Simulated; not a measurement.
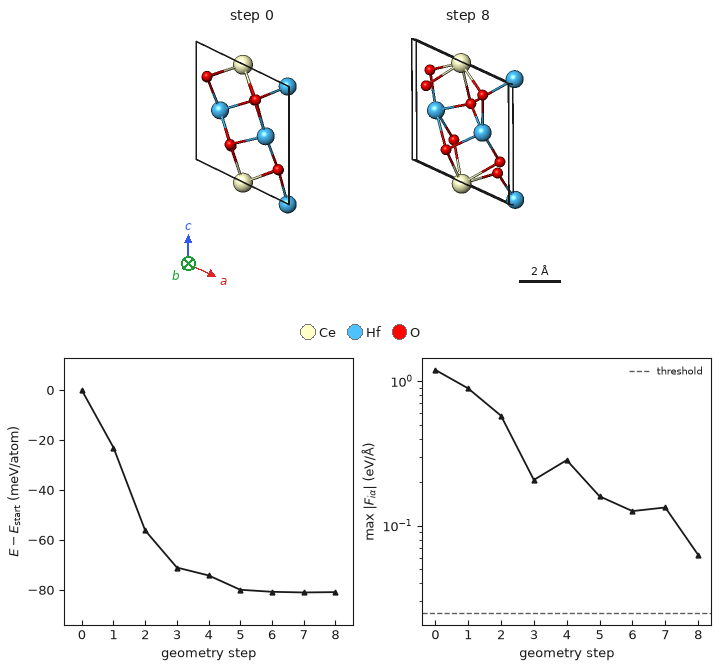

First and last geometry of a relaxation of crystalline CeHf3O8 (a generated structure, set up in P1) (coarse preliminary run), with the history of the run. A ball-and-stick model of the cell of the calculation, reduced to other axes, seen along the b axis. Lengths and directions refer to the drawn axes.

Theory: DFT PBE, scalar-relativistic, plane waves, PAW.

Input
```yaml
crystal:
  lattice:
    - [5.1260913779, -0.0164135267, -0.0355321023]
    - [-0.0164135267, 5.0378096658, 0.0030750539]
    - [-2.5903454571, -2.5076252286, 5.2029871581]
  atoms:
    - { symbol: Ce, position: [0.4938773763, 0.5076502716, 0.0043624923] }
    - { symbol: Hf, position: [0.2475883007, 0.7412562891, 0.4852335217] }
    - { symbol: Hf, position: [0.7724837735, 0.2659697345, 0.5171537036] }
    - { symbol: Hf, position: [-0.0042632989, -0.0092809578, 0.0044623009] }
    - { symbol: O, position: [0.1192451085, 0.0965727119, 0.7335599761] }
    - { symbol: O, position: [0.6441707923, 0.6367576703, 0.7499639677] }
    - { symbol: O, position: [0.3628878193, 0.8896790765, 0.2482074465] }
    - { symbol: O, position: [0.8717077831, 0.371552796, 0.2574713069] }
    - { symbol: O, position: [0.8801384209, 0.8845765445, 0.2579011957] }
    - { symbol: O, position: [0.3739931989, 0.3666241464, 0.2509441978] }
    - { symbol: O, position: [0.1211301543, 0.6295693621, 0.7474475492] }
    - { symbol: O, position: [0.6170405711, 0.119072355, 0.7432923416] }
basis:
  ecutwfc: 420
kpoints:
  mp_grid: { grid: [4, 4, 4] }
hamiltonian:
  xc: pbe
scf:
  occupations: { method: gaussian, width: 0.1 }
  lower_state_search: "off"
output:
  forces: true
  stress: true
  eigenvalues: true
relax:
  adjacent_minimum: "off"
  f_tol: 0.025
  max_steps: 60
  cell: { stress_tol: 0.25 }
```

Command:
```bash
dft run input.yaml --threads 1 --pin off --max-ram 2560MiB --backend cpu --events-out ev --progress --plain --runs-dir out
```

> What do the curves and the structures tell?

The run was cut off at its time limit before the relaxation converged, so the last structure is only a point on the way. After 8 geometry steps the energy has fallen by 80.8 meV per atom. Largest force component: 1.2 eV/Å at the start, 0.063 eV/Å at the end. Pressure: 11.69 GPa at the start and −0.18 GPa at the end. The largest move relative to the cell is that of O10, 0.65 Å along [1 1 −3]. By element the largest moves are O 0.65 Å, Hf 0.30 Å, Ce 0.09 Å. The drawn cell changes as follows: a 5.038 → 5.214 Å (+3.5 %), b 5.126 → 5.223 Å (+1.9 %), c 6.277 → 6.433 Å (+2.5 %), α 113.2° → 113.8°, β 113.6° → 113.8°, γ 90.4° → 85.8°; the volume changes by +9.0 %. Among the contacts that change: Hf3–O8 2.150 → 3.033 Å, Hf4–O10 2.214 → 3.090 Å, Hf2–O7 2.185 → 3.026 Å, Hf4–O9 2.161 → 2.830 Å. Bonds break, among them: Hf2–O7 (2.18 → 3.03 Å), Hf3–O8 (2.15 → 3.03 Å), Hf4–O10 (2.21 → 3.09 Å). Among the angles between lasting bonds that change: Hf2–O8–Hf4 107.4° → 132.2°, Ce1–O5–Hf4 104.4° → 124.0°, Hf2–O11–Hf3 108.1° → 126.9°. The space group stays P1 (No. 1). Cost: 9.7 min on 1 thread of Intel(R) Xeon(R) Processor @ 2.70GHz (shared host), peak memory 0.63 GiB.

Limits of the set-up: 4f states are treated without a Hubbard U.
